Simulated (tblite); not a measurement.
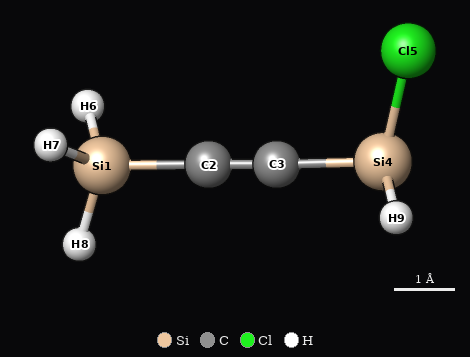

**Figure 1.** The input geometry (ball-and-stick view, seen at a tilt; atoms are numbered from 1 in the order of the input).

**Geometry relaxation of C2H4ClSi2 (charge −1)**

- system: C2H4ClSi2, charge −1, SMILES [SiH3]C#C[SiH-]Cl
- method: GFN2-xTB geometry optimisation, gas phase (tblite 0.8.0)

**Input**
```
{"job": {"xc": "GFN2-xTB", "basis": "xTB", "kind": "relax"}, "charge": -1, "multiplicity": 1}
Si    -2.743900    -1.762800    -1.755600
C     -1.566400    -0.312600    -1.800600
C     -0.793400     0.611700    -1.799000
Si     0.367400     2.080100    -1.815500
Cl    -0.542800     3.645200    -0.851300
H     -4.011900    -1.415600    -2.473700
H     -3.087300    -2.123600    -0.359100
H     -2.139900    -2.937500    -2.414600
H      1.601900     1.756500    -1.032300
```

The first line tells a small driver script what to run in tblite; the rest is the geometry in Å.

Run on 1 CPU thread, shared host.

Run as:
```bash
OMP_NUM_THREADS=1 python <driver script> task.json out
```

**The program's output**
```
step      E/eV     max force
  0    -393.21644    2.926
  1    -393.24803    4.420
  2    -393.41597    1.231
  3    -393.49561    1.306
  4    -393.54585    1.128
  5    -393.58356    0.293
  6    -393.59012    0.262
  7    -393.59600    0.220
  8    -393.60154    0.275
  9    -393.60528    0.220
 10    -393.60710    0.159
 11    -393.60793    0.072
 12    -393.60821    0.052
 13    -393.60849    0.048
 14    -393.60878    0.055
 15    -393.60902    0.049
 16    -393.60923    0.053
 17    -393.60944    0.049
 18    -393.60962    0.040
 19    -393.60973    0.030
 20    -393.60981    0.033
 21    -393.60988    0.035
 22    -393.60999    0.037
 23    -393.61017    0.049
 24    -393.61042    0.046
 25    -393.61064    0.035
 26    -393.61075    0.031
 27    -393.61080    0.024
 28    -393.61083    0.022
 29    -393.61088    0.029
 30    -393.61095    0.041
 31    -393.61107    0.047
 32    -393.61118    0.041
 33    -393.61125    0.020
 34    -393.61127    0.010
 35    -393.61128    0.013
 36    -393.61131    0.023
 37    -393.61135    0.029
 38    -393.61140    0.025
 39    -393.61143    0.011
 40    -393.61144    0.006
 41    -393.61144    0.006
 42    -393.61144    0.005
 43    -393.61145    0.008
 44    -393.61145    0.009
 45    -393.61146    0.006
 46    -393.61146    0.005
 47    -393.61146    0.004
 48    -393.61146    0.006
 49    -393.61146    0.009
 50    -393.61147    0.007
 51    -393.61147    0.003
 52    -393.61147    0.002
```

**Trajectory as extended XYZ (Å, eV, eV/Å), 12 frames, from step=0 to step=52**
```
9
Properties=species:S:1:pos:R:3:forces:R:3 step=0 energy=-393.21644
Si   -2.7439   -1.7628   -1.7556    0.6860   1.3380  -0.3670
C    -1.5664   -0.3126   -1.8006   -1.8320  -2.2810  -0.0700
C    -0.7934    0.6117   -1.7990    1.7000   1.9660   0.8410
Si    0.3674    2.0801   -1.8155    0.4660  -1.3790  -1.6580
Cl   -0.5428    3.6452   -0.8513   -0.5260   0.7350   0.8400
H    -4.0119   -1.4156   -2.4737    0.1640  -0.2060   0.1960
H    -3.0873   -2.1236   -0.3591   -0.0520  -0.0690  -0.0430
H    -2.1399   -2.9375   -2.4146   -0.0700  -0.0770   0.0470
H     1.6019    1.7565   -1.0323   -0.5360  -0.0270   0.2140
9
Properties=species:S:1:pos:R:3:forces:R:3 step=4 energy=-393.54585
Si   -2.7196   -1.7100   -1.7721   -0.0760  -0.2360   0.1120
C    -1.5641   -0.3145   -1.8120   -0.4520  -0.5420  -0.1390
C    -0.7811    0.6122   -1.7245    0.7510   0.6670   0.5140
Si    0.4017    2.0101   -1.9329    0.0700   0.1100  -0.4130
Cl   -0.5701    3.6809   -0.8004    0.0510  -0.1400   0.0400
H    -4.0011   -1.4303   -2.4597    0.0060  -0.0200   0.0170
H    -3.0889   -2.1256   -0.3749    0.0520   0.0720  -0.2440
H    -2.1482   -2.9345   -2.4074   -0.0550   0.1610   0.0690
H     1.5553    1.7532   -1.0179   -0.3480  -0.0720   0.0440
9
Properties=species:S:1:pos:R:3:forces:R:3 step=9 energy=-393.60528
Si   -2.7143   -1.7057   -1.7673    0.0430   0.1920  -0.0980
C    -1.5515   -0.3040   -1.8205    0.0230  -0.0110   0.0720
C    -0.7449    0.6055   -1.6471    0.0210  -0.0140  -0.0490
Si    0.4066    2.0192   -1.9983   -0.1730  -0.1140  -0.0100
Cl   -0.5601    3.6576   -0.7956    0.0160  -0.0270  -0.0140
H    -4.0013   -1.4340   -2.4580    0.0660   0.0040   0.0250
H    -3.0860   -2.1195   -0.3967   -0.0230  -0.0130   0.0760
H    -2.1504   -2.9177   -2.4029    0.0350   0.0010  -0.0260
H     1.4857    1.7400   -1.0154   -0.0090  -0.0160   0.0230
9
Properties=species:S:1:pos:R:3:forces:R:3 step=14 energy=-393.60878
Si   -2.7117   -1.6972   -1.7693   -0.0080  -0.0190   0.0170
C    -1.5475   -0.3055   -1.8108   -0.0100  -0.0260   0.0240
C    -0.7390    0.6008   -1.6437   -0.0220  -0.0300   0.0100
Si    0.3924    2.0121   -2.0024    0.0350   0.0420  -0.0060
Cl   -0.5573    3.6504   -0.7986   -0.0110  -0.0020  -0.0060
H    -3.9946   -1.4299   -2.4576   -0.0030   0.0280  -0.0160
H    -3.0869   -2.1169   -0.3961   -0.0100   0.0020   0.0140
H    -2.1451   -2.9090   -2.4059    0.0260   0.0100  -0.0190
H     1.4734    1.7366   -1.0173    0.0020  -0.0050  -0.0160
9
Properties=species:S:1:pos:R:3:forces:R:3 step=18 energy=-393.60962
Si   -2.7142   -1.7007   -1.7660    0.0000   0.0070  -0.0060
C    -1.5475   -0.3125   -1.7983    0.0150   0.0180   0.0140
C    -0.7394    0.5958   -1.6432    0.0250   0.0310   0.0070
Si    0.3905    2.0122   -2.0051   -0.0160  -0.0190  -0.0150
Cl   -0.5604    3.6483   -0.8008   -0.0130   0.0010   0.0010
H    -3.9906   -1.4198   -2.4612   -0.0080   0.0040  -0.0060
H    -3.0903   -2.1152   -0.3928   -0.0220  -0.0250   0.0120
H    -2.1356   -2.9007   -2.4123    0.0020  -0.0150  -0.0050
H     1.4712    1.7341   -1.0221    0.0160  -0.0020  -0.0010
9
Properties=species:S:1:pos:R:3:forces:R:3 step=23 energy=-393.61017
Si   -2.7133   -1.6995   -1.7636   -0.0090   0.0070  -0.0030
C    -1.5434   -0.3117   -1.7844   -0.0180  -0.0200   0.0110
C    -0.7352    0.5978   -1.6375   -0.0240  -0.0340   0.0070
Si    0.3908    2.0102   -2.0114    0.0190   0.0440   0.0080
Cl   -0.5675    3.6466   -0.8024    0.0030  -0.0110  -0.0130
H    -3.9886   -1.4129   -2.4644    0.0320  -0.0040   0.0140
H    -3.1004   -2.1240   -0.3933   -0.0030  -0.0080  -0.0290
H    -2.1320   -2.8980   -2.4157   -0.0140   0.0160   0.0140
H     1.4734    1.7330   -1.0290    0.0140   0.0100  -0.0090
9
Properties=species:S:1:pos:R:3:forces:R:3 step=28 energy=-393.61083
Si   -2.7137   -1.6982   -1.7599    0.0020  -0.0050   0.0030
C    -1.5411   -0.3135   -1.7616    0.0000   0.0030  -0.0020
C    -0.7317    0.5971   -1.6314    0.0070  -0.0020   0.0080
Si    0.3906    2.0133   -2.0143   -0.0060  -0.0170   0.0010
Cl   -0.5761    3.6411   -0.8087    0.0080   0.0010   0.0020
H    -3.9802   -1.4035   -2.4669   -0.0110   0.0060  -0.0100
H    -3.1157   -2.1391   -0.4008    0.0000  -0.0030   0.0030
H    -2.1306   -2.8911   -2.4171    0.0000  -0.0060  -0.0010
H     1.4825    1.7354   -1.0411    0.0000   0.0220  -0.0040
9
Properties=species:S:1:pos:R:3:forces:R:3 step=33 energy=-393.61125
Si   -2.7165   -1.6989   -1.7587   -0.0010   0.0030  -0.0040
C    -1.5418   -0.3158   -1.7482    0.0070  -0.0060  -0.0010
C    -0.7265    0.5900   -1.6182   -0.0020  -0.0120   0.0070
Si    0.3866    2.0080   -2.0176    0.0100   0.0060   0.0160
Cl   -0.5746    3.6375   -0.8117   -0.0030   0.0100  -0.0010
H    -3.9773   -1.3937   -2.4737    0.0030  -0.0060   0.0060
H    -3.1256   -2.1516   -0.4052   -0.0050   0.0080   0.0010
H    -2.1312   -2.8899   -2.4174   -0.0020  -0.0030  -0.0070
H     1.4907    1.7560   -1.0509   -0.0070   0.0000  -0.0160
9
Properties=species:S:1:pos:R:3:forces:R:3 step=37 energy=-393.61135
Si   -2.7170   -1.6994   -1.7593    0.0090  -0.0090   0.0060
C    -1.5403   -0.3182   -1.7470    0.0060  -0.0030   0.0000
C    -0.7249    0.5873   -1.6150    0.0110   0.0090   0.0030
Si    0.3857    2.0080   -2.0152   -0.0250  -0.0050  -0.0130
Cl   -0.5747    3.6399   -0.8123   -0.0010   0.0050   0.0020
H    -3.9769   -1.3938   -2.4736   -0.0090  -0.0010  -0.0040
H    -3.1281   -2.1508   -0.4056   -0.0010   0.0050  -0.0050
H    -2.1321   -2.8904   -2.4194   -0.0060   0.0010  -0.0010
H     1.4920    1.7588   -1.0545    0.0160  -0.0040   0.0120
9
Properties=species:S:1:pos:R:3:forces:R:3 step=42 energy=-393.61144
Si   -2.7166   -1.7002   -1.7593   -0.0030   0.0010  -0.0030
C    -1.5372   -0.3212   -1.7432    0.0020  -0.0040   0.0020
C    -0.7218    0.5842   -1.6087   -0.0020   0.0010   0.0000
Si    0.3821    2.0074   -2.0151    0.0020   0.0020   0.0010
Cl   -0.5752    3.6424   -0.8131    0.0000   0.0000   0.0010
H    -3.9766   -1.3928   -2.4747    0.0030   0.0010  -0.0010
H    -3.1325   -2.1514   -0.4074    0.0020   0.0010   0.0010
H    -2.1340   -2.8908   -2.4215   -0.0020  -0.0030   0.0010
H     1.4956    1.7636   -1.0587   -0.0020   0.0010  -0.0020
9
Properties=species:S:1:pos:R:3:forces:R:3 step=47 energy=-393.61146
Si   -2.7167   -1.7004   -1.7600    0.0030  -0.0020   0.0020
C    -1.5350   -0.3233   -1.7417   -0.0010   0.0020  -0.0010
C    -0.7221    0.5844   -1.6079    0.0010  -0.0010  -0.0010
Si    0.3814    2.0080   -2.0151   -0.0010   0.0000  -0.0010
Cl   -0.5749    3.6429   -0.8125    0.0000   0.0000   0.0010
H    -3.9761   -1.3920   -2.4758    0.0020   0.0020   0.0000
H    -3.1323   -2.1506   -0.4076   -0.0010   0.0010   0.0000
H    -2.1360   -2.8924   -2.4214   -0.0010  -0.0020   0.0000
H     1.4956    1.7647   -1.0597   -0.0010   0.0000   0.0000
9
Properties=species:S:1:pos:R:3:forces:R:3 step=52 energy=-393.61147
Si   -2.7160   -1.7010   -1.7598   -0.0010   0.0010   0.0000
C    -1.5345   -0.3238   -1.7412    0.0010  -0.0010  -0.0020
C    -0.7219    0.5843   -1.6082    0.0000  -0.0010   0.0000
Si    0.3807    2.0086   -2.0155    0.0000   0.0000   0.0000
Cl   -0.5750    3.6431   -0.8117   -0.0010   0.0000   0.0010
H    -3.9743   -1.3905   -2.4764    0.0000   0.0010   0.0000
H    -3.1327   -2.1501   -0.4074   -0.0010   0.0000   0.0000
H    -2.1377   -2.8942   -2.4213    0.0010   0.0010   0.0020
H     1.4951    1.7651   -1.0603    0.0000   0.0000  -0.0010
```

**Results in brief**

- outcome: converged
- total energy: −393.6115 eV
- wall time: 0.83 s
- peak memory: 0.18 GiB

Hardware used: one thread of AMD EPYC 7R43. The machine was shared with other jobs.
